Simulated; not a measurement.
# Run report: C2H6ClGaO, nudged elastic band

- system: C2H6ClGaO, SMILES CC[O][GaH][Cl]
- method: RKS r2SCAN/def2-SVP

One setting was made poor on purpose. It belongs to a series of runs on one base structure; here: band between the two ends. Figures and captions count atoms from 1; the log counts them from 0 in places.

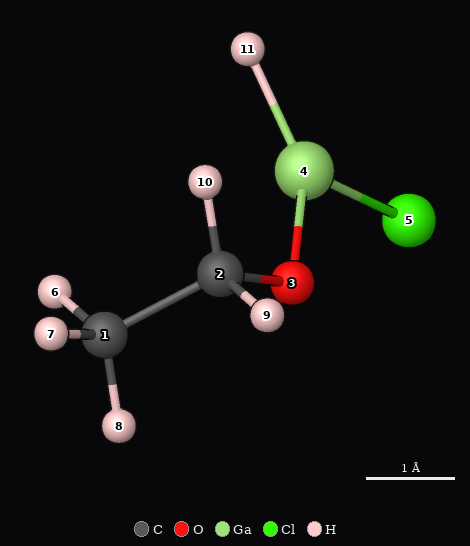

Figure 1. The structure as given in the input (ball-and-stick view, seen at a tilt; atoms are numbered from 1 in the order of the input). Sticks mark near contacts. Bond lengths as drawn: Cl–Ga 2.14 Å, C–C 1.52 Å, C–H 1.10 to 1.11 Å, C–O 1.42 Å, Ga–H 1.55 Å and Ga–O 1.77 Å.

**The input**
```yaml
crystal:
  periodic: [false, false, false]
  atoms:
    - { symbol: C, position_ang: [0.765627, 1.381654, 0.143773] }
    - { symbol: C, position_ang: [0.128809, 0.213139, 0.871889] }
    - { symbol: O, position_ang: [-0.992699, -0.27992, 0.159453] }
    - { symbol: Ga, position_ang: [-0.91539, -1.68799, -0.917294] }
    - { symbol: Cl, position_ang: [-2.75285, -2.037581, -1.952497] }
    - { symbol: H, position_ang: [1.171216, 1.061562, -0.830771] }
    - { symbol: H, position_ang: [1.590385, 1.814248, 0.732831] }
    - { symbol: H, position_ang: [0.017407, 2.167733, -0.041261] }
    - { symbol: H, position_ang: [-0.228067, 0.536884, 1.866972] }
    - { symbol: H, position_ang: [0.886105, -0.579099, 1.049829] }
    - { symbol: H, position_ang: [0.329458, -2.590629, -1.082925] }
basis:
  gaussian: { orbitals: def2-SVP }
hamiltonian:
  xc: r2scan
neb:
  order_check: false
  images: 5
  f_tol: 0.05
  max_iterations: 58
  initial_path: idpp
  spring: 50.0
  final_atoms:
    - { symbol: C, position_ang: [0.64511896, 1.32775066, 0.05974669] }
    - { symbol: C, position_ang: [0.22571314, 0.14444651, 0.91142385] }
    - { symbol: O, position_ang: [-1.0224166, -0.38315179, 0.48848919] }
    - { symbol: Ga, position_ang: [-1.22633931, -1.54137832, -0.83518697] }
    - { symbol: Cl, position_ang: [0.6152925, -2.24251035, -1.70853379] }
    - { symbol: H, position_ang: [0.82523749, 1.01099748, -0.98107141] }
    - { symbol: H, position_ang: [1.57578095, 1.77747298, 0.44158441] }
    - { symbol: H, position_ang: [-0.13982774, 2.10007998, 0.05872774] }
    - { symbol: H, position_ang: [0.10264536, 0.45565183, 1.96444045] }
    - { symbol: H, position_ang: [1.01504055, -0.6318998, 0.88895375] }
    - { symbol: H, position_ang: [-2.61624429, -2.01745819, -1.28857489] }
```

Run on 2 threads of Arm Neoverse N1, 24 GiB of memory available, shared host.

Command:
```bash
dft run input.yaml --threads 2 --pin off --max-ram 3072MiB --backend cpu --events-out ev --progress --plain --runs-dir out
```

**Log**
```
Engine: dft, aarch64-unknown-linux-gnu
Functional definition: r2SCAN
  parameter k0 = 0.174
  parameter k1 = 0.065
  parameter a1 = 4.9479
  exchange = r2scan_x(k0 = k0, k1 = k1, a1 = a1)
  correlation = r2scan_c
1357 factors; their error is unknown
mean field evaluation 1: about -69095.6770 eV, gradient 6.4e1 eV
mean field evaluation 2: about -69037.8376 eV, gradient 1.6e2 eV
mean field evaluation 4: about -69104.3219 eV, gradient 9.7e0 eV
mean field evaluation 8: about -69104.5124 eV, gradient 2.8e-1 eV
mean field evaluation 16: about -69104.4456 eV, gradient 1.6e-4 eV
mean field -69104.44559383 eV, -2539.5415348976 hartree, gradient 4.7e-5 eV, S^2 0.000000; 0 other end points of the search recorded, 0 dependent functions left out
the calculation of the forces begins
reference -69104.44560601 eV, -2539.5415353454 hartree; 37, 37 occupied and 85, 85 virtual orbitals, 1357 factors
1357 factors; their error is unknown
mean field evaluation 32: about -69104.5362 eV, gradient 7.5e-4 eV
mean field -69104.53622751 eV, -2539.5448656239 hartree, gradient 2.4e-5 eV, S^2 0.000000; 0 other end points of the search recorded, 0 dependent functions left out
[... from here on the field's lines of each further geometry are left out, up to the last ...]
NEB iter   1: max|band force component| = 5.020e-1 eV/Å  barrier→ = 0.2111 eV  barrier← = 0.3017 eV  Δτ_max = 0.1027 Å  (206 SCF iters)
NEB iter   2: max|band force component| = 2.133e-1 eV/Å  barrier→ = 0.1841 eV  barrier← = 0.2747 eV  CI = image 3  Δτ_max = 0.1584 Å  (156 SCF iters)
NEB iter   3: max|band force component| = 1.811e-1 eV/Å  barrier→ = 0.1786 eV  barrier← = 0.2692 eV  CI = image 3  Δτ_max = 0.2000 Å  (154 SCF iters)
NEB iter   4: max|band force component| = 2.984e-1 eV/Å  barrier→ = 0.1723 eV  barrier← = 0.2630 eV  CI = image 3  Δτ_max = 0.1000 Å  (163 SCF iters)
NEB iter   5: max|band force component| = 2.142e-1 eV/Å  barrier→ = 0.1674 eV  barrier← = 0.2580 eV  CI = image 3  Δτ_max = 0.0997 Å  (155 SCF iters)
NEB iter   6: max|band force component| = 1.754e-1 eV/Å  barrier→ = 0.1644 eV  barrier← = 0.2551 eV  CI = image 3  Δτ_max = 0.1001 Å  (153 SCF iters)
NEB iter   7: max|band force component| = 6.794e-2 eV/Å  barrier→ = 0.1602 eV  barrier← = 0.2508 eV  CI = image 3  Δτ_max = 0.1995 Å  (155 SCF iters)
NEB iter   8: max|band force component| = 1.221e-1 eV/Å  barrier→ = 0.1572 eV  barrier← = 0.2478 eV  CI = image 3  Δτ_max = 0.1001 Å  (154 SCF iters)
NEB iter   9: max|band force component| = 1.477e-1 eV/Å  barrier→ = 0.1550 eV  barrier← = 0.2456 eV  CI = image 3  Δτ_max = 0.0499 Å  (159 SCF iters)
NEB iter  10: max|band force component| = 1.068e-1 eV/Å  barrier→ = 0.1537 eV  barrier← = 0.2443 eV  CI = image 3  Δτ_max = 0.0501 Å  (155 SCF iters)
NEB iter  11: max|band force component| = 6.447e-2 eV/Å  barrier→ = 0.1523 eV  barrier← = 0.2429 eV  CI = image 3  Δτ_max = 0.0501 Å  (156 SCF iters)
NEB iter  12: max|band force component| = 3.745e-2 eV/Å  barrier→ = 0.1511 eV  barrier← = 0.2417 eV  CI = image 3  Δτ_max = 0.0501 Å  (157 SCF iters)
NEB iter  13: max|band force component| = 6.047e-1 eV/Å  barrier→ = 0.1499 eV  barrier← = 0.2406 eV  CI = image 3  Δτ_max = 0.1006 Å  (31 SCF iters)
NEB iter  14: max|band force component| = 3.836e-1 eV/Å  barrier→ = 0.1487 eV  barrier← = 0.2393 eV  CI = image 3  Δτ_max = 0.0997 Å  (154 SCF iters)
NEB iter  15: max|band force component| = 1.800e-1 eV/Å  barrier→ = 0.1479 eV  barrier← = 0.2386 eV  CI = image 3  Δτ_max = 0.0990 Å  (154 SCF iters)
NEB iter  16: max|band force component| = 8.482e-2 eV/Å  barrier→ = 0.1483 eV  barrier← = 0.2389 eV  CI = image 3  Δτ_max = 0.1001 Å  (156 SCF iters)
NEB iter  17: max|band force component| = 8.969e-2 eV/Å  barrier→ = 0.1467 eV  barrier← = 0.2374 eV  CI = image 3  Δτ_max = 0.0321 Å  (158 SCF iters)
the calculation of the forces begins
reference -69104.46616521 eV, -2539.5422908821 hartree; 37, 37 occupied and 85, 85 virtual orbitals, 1357 factors
1357 factors; their error is unknown
mean field evaluation 800: about -69104.2990 eV, gradient 1.6e-3 eV
mean field -69104.29898934 eV, -2539.5361472820 hartree, gradient 1.6e-5 eV, S^2 0.000000; 1 other end points of the search recorded, 0 dependent functions left out
the calculation of the forces begins
reference -69104.29900154 eV, -2539.5361477302 hartree; 37, 37 occupied and 85, 85 virtual orbitals, 1357 factors
NEB iter  18: max|band force component| = 2.616e-2 eV/Å  barrier→ = 0.1466 eV  barrier← = 0.2372 eV  CI = image 3  Δτ_max = 0.0000 Å  (315 SCF iters)
```

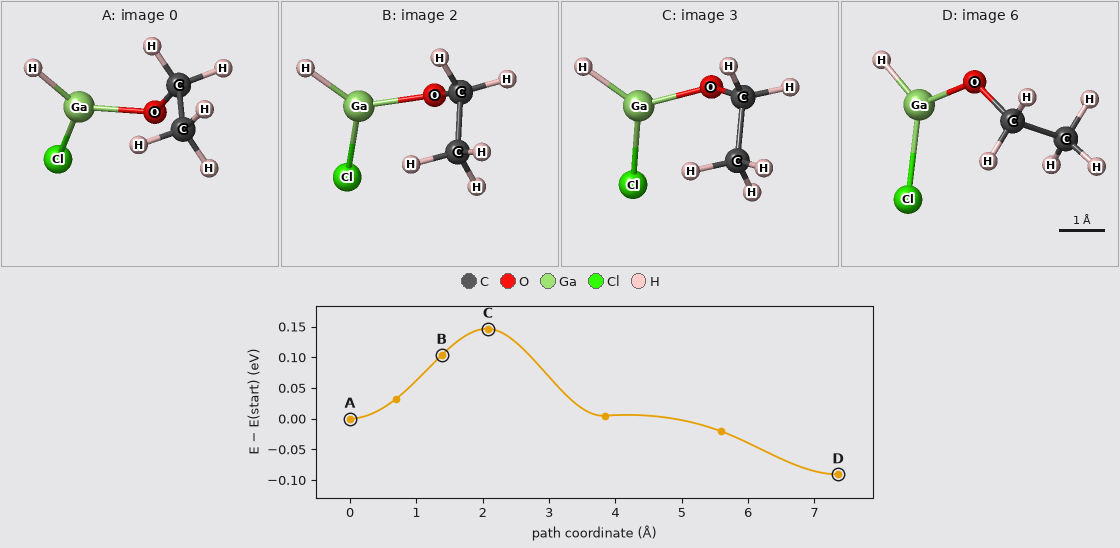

Figure 2. Images of the last band (counted from 0; ball-and-stick, seen at a tilt) above the energy along the path; the line is a cubic interpolation that uses the forces. The highest image is number 3, 0.147 eV above the start and 0.237 eV above the end (the climbing image); the end lies 0.091 eV below the start. The path is 7.36 Å long. The band converged in 18 iterations.

```
Total energy: -69104.29900154 eV, -2539.5361477302 hartree
Atom 0 at     0.468415     1.288187    -0.009058 Å, force    -0.000457    -0.003521    -0.002094 eV/Å
Atom 1 at     0.177296     0.264666     1.073913 Å, force     0.002203     0.003344    -0.001780 eV/Å
Atom 2 at    -0.646296    -0.784826     0.625091 Å, force     0.001503    -0.004402     0.009152 eV/Å
Atom 3 at    -0.616125    -1.783433    -0.837344 Å, force     0.005582     0.008676    -0.004496 eV/Å
Atom 4 at    -1.950441    -1.130145    -2.392716 Å, force    -0.000585    -0.001100    -0.000571 eV/Å
Atom 5 at     1.025784     0.826228    -0.844685 Å, force     0.000614     0.000964    -0.001467 eV/Å
Atom 6 at     1.080850     2.118435     0.378307 Å, force    -0.000903    -0.002168     0.000658 eV/Å
Atom 7 at    -0.467428     1.703375    -0.414710 Å, force    -0.000533    -0.000479    -0.000572 eV/Å
Atom 8 at    -0.345095     0.753045     1.916950 Å, force    -0.002082    -0.000700    -0.000212 eV/Å
Atom 9 at     1.129723    -0.133390     1.481263 Å, force    -0.001632    -0.000175     0.000195 eV/Å
Atom 10 at     0.143319    -3.122143    -0.977011 Å, force    -0.003710    -0.000439     0.001186 eV/Å
Dipole moment:     0.423012     0.022806     0.170835 e Å
this run last wrote the band of iteration 18 to [file]; this run last wrote the band within `neb.f_tol` of iteration 12 to [file]
```

**The last band as extended XYZ (Å, eV, eV/Å)**
```
11
Properties=species:S:1:pos:R:3:forces:R:3 image=0 energy=-69104.44559
C     0.7656    1.3817    0.1438    0.0000   0.0023  -0.0038
C     0.1288    0.2131    0.8719   -0.0103  -0.0043   0.0051
O    -0.9927   -0.2799    0.1595    0.0013   0.0016  -0.0046
Ga   -0.9154   -1.6880   -0.9173    0.0041   0.0054   0.0045
Cl   -2.7529   -2.0376   -1.9525   -0.0021  -0.0013   0.0004
H     1.1712    1.0616   -0.8308    0.0006   0.0073   0.0022
H     1.5904    1.8142    0.7328   -0.0027  -0.0030  -0.0018
H     0.0174    2.1677   -0.0413    0.0042  -0.0008  -0.0004
H    -0.2281    0.5369    1.8670    0.0031   0.0001   0.0008
H     0.8861   -0.5791    1.0498    0.0010  -0.0024  -0.0021
H     0.3295   -2.5906   -1.0829    0.0009  -0.0049  -0.0002
11
Properties=species:S:1:pos:R:3:forces:R:3 image=1 energy=-69104.41337
C     0.6553    1.3425    0.1011    0.0116   0.0010   0.0063
C     0.1419    0.2087    0.9709    0.0155   0.0105  -0.0019
O    -0.9427   -0.4446    0.3428   -0.0355   0.0126  -0.0330
Ga   -0.7990   -1.6945   -0.9082   -0.0030   0.0013   0.0000
Cl   -2.5064   -1.7246   -2.1985   -0.0222  -0.0486   0.0142
H     1.0879    0.9500   -0.8360    0.0055   0.0088   0.0056
H     1.4318    1.9325    0.6134    0.0159  -0.0088   0.0134
H    -0.1763    2.0126   -0.1667    0.0161   0.0150   0.0109
H    -0.2274    0.6081    1.9331   -0.0044  -0.0072  -0.0045
H     0.9682   -0.4921    1.2148   -0.0164  -0.0110  -0.0133
H     0.3667   -2.6986   -1.0667    0.0169   0.0264   0.0020
11
Properties=species:S:1:pos:R:3:forces:R:3 image=2 energy=-69104.34151
C     0.5519    1.3187    0.0537    0.0100   0.0035   0.0063
C     0.1625    0.2249    1.0330   -0.0057   0.0011  -0.0023
O    -0.8355   -0.6087    0.4860   -0.0242   0.0256  -0.0240
Ga   -0.6959   -1.7335   -0.8791   -0.0095   0.0062  -0.0003
Cl   -2.2239   -1.4061   -2.3490   -0.0314  -0.0561   0.0053
H     1.0381    0.8875   -0.8402    0.0046   0.0069   0.0025
H     1.2511    2.0431    0.5009    0.0210  -0.0089   0.0139
H    -0.3480    1.8584   -0.2802    0.0167   0.0210   0.0111
H    -0.2583    0.6746    1.9507    0.0027  -0.0040  -0.0019
H     1.0607   -0.3487    1.3453   -0.0183  -0.0237  -0.0160
H     0.2972   -2.9101   -1.0211    0.0341   0.0285   0.0054
11
Properties=species:S:1:pos:R:3:forces:R:3 image=3 energy=-69104.29899
C     0.4684    1.2882   -0.0091   -0.0005  -0.0035  -0.0021
C     0.1773    0.2647    1.0739    0.0022   0.0033  -0.0018
O    -0.6463   -0.7848    0.6251    0.0015  -0.0044   0.0092
Ga   -0.6161   -1.7834   -0.8373    0.0056   0.0087  -0.0045
Cl   -1.9504   -1.1301   -2.3927   -0.0006  -0.0011  -0.0006
H     1.0258    0.8262   -0.8447    0.0006   0.0010  -0.0015
H     1.0809    2.1184    0.3783   -0.0009  -0.0022   0.0007
H    -0.4674    1.7034   -0.4147   -0.0005  -0.0005  -0.0006
H    -0.3451    0.7530    1.9169   -0.0021  -0.0007  -0.0002
H     1.1297   -0.1334    1.4813   -0.0016  -0.0002   0.0002
H     0.1433   -3.1221   -0.9770   -0.0037  -0.0004   0.0012
11
Properties=species:S:1:pos:R:3:forces:R:3 image=4 energy=-69104.44056
C     0.3246    1.2906   -0.0919    0.0004   0.0108  -0.0076
C     0.3706    0.2802    1.0373   -0.0046  -0.0260   0.0116
O     0.0370   -1.0457    0.6832   -0.0029   0.0167  -0.0222
Ga   -0.6668   -1.8689   -0.7092    0.0041  -0.0067   0.0144
Cl   -1.2341   -0.7905   -2.4886   -0.0039   0.0063   0.0025
H     1.0047    1.0072   -0.9115    0.0028  -0.0027   0.0026
H     0.6344    2.2807    0.2793    0.0009   0.0001  -0.0020
H    -0.6881    1.3853   -0.5132    0.0015  -0.0010   0.0007
H    -0.3093    0.5988    1.8511   -0.0011   0.0027  -0.0023
H     1.3875    0.2555    1.4731   -0.0021  -0.0006   0.0004
H    -0.8603   -3.3931   -0.6096    0.0049   0.0004   0.0018
11
Properties=species:S:1:pos:R:3:forces:R:3 image=5 energy=-69104.46615
C     0.0904    1.3651   -0.0529   -0.0056   0.0022   0.0018
C     0.3985    0.2980    0.9812    0.0024   0.0037  -0.0012
O    -0.2543   -0.9367    0.7605   -0.0078  -0.0005   0.0015
Ga   -0.5739   -1.9243   -0.6672    0.0005  -0.0017  -0.0012
Cl    0.0282   -1.2430   -2.6237    0.0288  -0.0079  -0.0028
H     0.4736    1.0879   -1.0465   -0.0135   0.0023  -0.0036
H     0.5528    2.3222    0.2376   -0.0002   0.0003   0.0003
H    -0.9973    1.5245   -0.1339   -0.0066   0.0042   0.0109
H     0.0788    0.6450    1.9809    0.0113  -0.0006   0.0040
H     1.4925    0.1348    1.0398    0.0031  -0.0055  -0.0119
H    -1.2892   -3.2735   -0.4760   -0.0125   0.0033   0.0022
11
Properties=species:S:1:pos:R:3:forces:R:3 image=6 energy=-69104.53623
C     0.4957    1.3901    0.0684    0.0000   0.0024   0.0015
C     0.1198    0.1938    0.9223    0.0016  -0.0019  -0.0028
O    -1.0201   -0.4756    0.4050    0.0005   0.0008  -0.0020
Ga   -0.9735   -1.6866   -0.8860   -0.0013  -0.0072   0.0033
Cl    1.0069   -2.2125   -1.5549    0.0010   0.0022   0.0000
H     0.8080    1.0645   -0.9379    0.0003  -0.0004   0.0000
H     1.3334    1.9471    0.5180    0.0003   0.0008  -0.0001
H    -0.3609    2.0741   -0.0363   -0.0007   0.0005   0.0002
H    -0.1367    0.5203    1.9462   -0.0008   0.0003  -0.0008
H     0.9835   -0.4944    1.0041    0.0008  -0.0006   0.0016
H    -2.2561   -2.3208   -1.4489   -0.0016   0.0031  -0.0009
```

**Summary**

| quantity | value |
| --- | --- |
| outcome | converged |
| highest image above the start | 0.147 eV |
| highest image above the end | 0.237 eV |
| wall time | 13 min (CPU time 26 min) |
| peak memory | 0.22 GiB |

**Notes**

A deliberately poor setting: spring. Whether the highest image is a saddle point, and of what order, was not checked.
